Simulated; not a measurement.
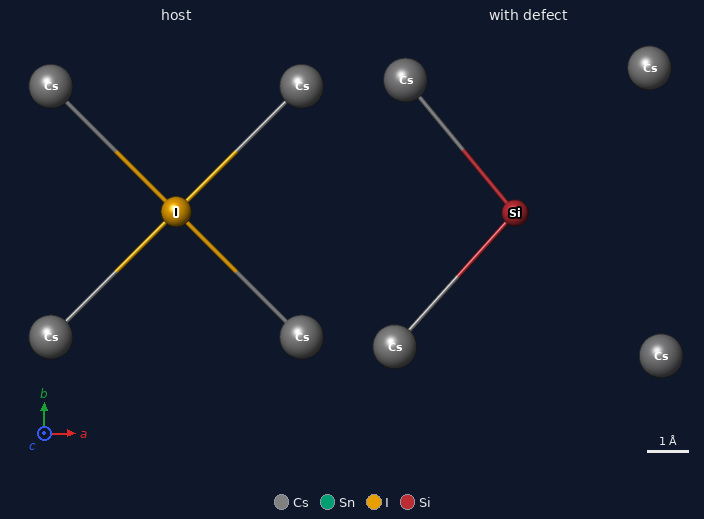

Left: perfect CsSnI3. Right: the same region with one point defect, after relaxing the atoms in a supercell of 40 sites. The picture is a ball-and-stick view of the atoms within 4.6 Å of one point, in a slice 4.2 Å thick across the line of sight, seen along the c axis.

All numbers below come from DFT, PBEsol, PAW, plane waves. Set-up: plane-wave cutoff 420 eV; k-point mesh 1 × 1 × 1; mesh shifted by (0.25, 0.25, 0.25); collinear spin. Fermi-Dirac smearing of 0.01 eV. The axes drawn are those of the host's conventional cell.

Question: What kind of defect was made?

Answer: An iodine atom is replaced by silicon.

The charge state of the cell is 0.

Question: What does the relaxation do around it?

Answer: In the host the I atom has 2 Sn at 3.08 Å; the Si atom ends with 1 I at 2.64 Å, 2 Sn at 2.76 to 2.81 Å. Of the host's atoms, an iodine atom moves furthest from its site, by 2.27 Å. The Si atom itself moves about 0.33 Å from where it was put, the exact value depending on how a shift of the host is counted. The cell's net moment is 1.00 μB.

The PBEsol relaxation behind this (40 atoms in its input) took 25 s of wall time on one NVIDIA GB200 GPU, with 8 threads of Arm Neoverse V2. The machine was shared, so the time is rough. The program was a development build.
